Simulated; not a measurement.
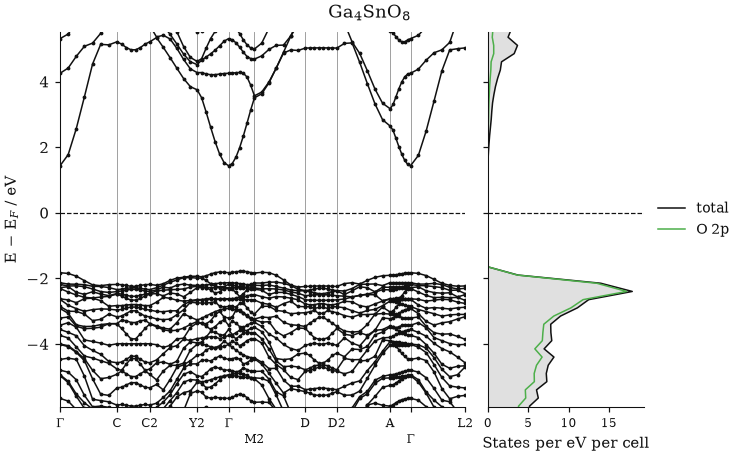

Band structure and density of states. Energies are counted from the Fermi level. The path runs straight from each named point to the next. The partial curves are projected on Löwdin-orthogonalised atomic shells.

System: Ga$_{4}$SnO$_{8}$, space group C2/m, 13 atoms in the cell, a structure borrowed from another compound.

```cif
data_structure
_symmetry_space_group_name_H-M 'P 1'
_symmetry_Int_Tables_number 1
_cell_length_a 3.0533
_cell_length_b 6.3680
_cell_length_c 8.0068
_cell_angle_alpha 97.417
_cell_angle_beta 79.008
_cell_angle_gamma 103.871
_cell_volume 147.80
loop_
_atom_site_label
_atom_site_type_symbol
_atom_site_fract_x
_atom_site_fract_y
_atom_site_fract_z
_atom_site_occupancy
Sn1 Sn 0.00000 0.00000 0.00000 1
Ga1 Ga 0.75760 0.15560 0.64040 1
Ga2 Ga 0.24240 0.84440 0.35960 1
Ga3 Ga 0.46210 0.64330 0.71910 1
Ga4 Ga 0.53790 0.35670 0.28090 1
O1 O 0.16270 0.10710 0.78170 1
O2 O 0.83730 0.89290 0.21830 1
O3 O 0.64460 0.82740 0.53820 1
O4 O 0.35540 0.17260 0.46180 1
O5 O 0.44030 0.80680 0.92620 1
O6 O 0.55970 0.19320 0.07380 1
O7 O 0.89120 0.47600 0.69360 1
O8 O 0.10880 0.52400 0.30640 1
```

DFT with r2SCAN, PAW plane waves, no spin polarisation, 6×6×6 k mesh, 500 eV cutoff, Fermi-Dirac smearing of 0.1 eV.

Is there a gap? Give its size, its kind and where the band edges lie.

The material is gapped. The gap along this path is 3.22 eV, from the valence-band top between Γ and M2 to the conduction-band bottom at Γ; the smallest direct gap, at Γ, is only slightly larger at 3.26 eV.

Where is the tallest peak in the window, and which states make it?

The tallest peak in the window is at −2.4 eV; by projected weight it is O 2p almost alone.

Which states form the top of the valence band?

By projected weight, the top eV of the valence band is O 2p almost alone.

What are the direct gaps at Γ, A and C?

The direct gaps are 3.26 eV at Γ, 4.55 eV at A and 7.40 eV at C.

How much do the top valence band and the lowest conduction band disperse along the path?

The top valence band spans 0.5 eV and the lowest conduction band 3.9 eV.

The structure was built from a prototype or by substitution, so it need not be a known phase. The atoms aren't at rest in this cell (largest force 3.2 eV/Å), so the relaxed material can differ. The cell is at 7 GPa in this functional.

The run behind this (13 atoms in its input) took 3.9 min of wall time on one thread of Arm Neoverse V2. Launch command: `dft run input.yaml --threads 1 --pin off --max-ram 2560MiB --backend cpu --events-out ev --progress --plain --runs-dir out`. The host was shared with other jobs. The program was a development build.
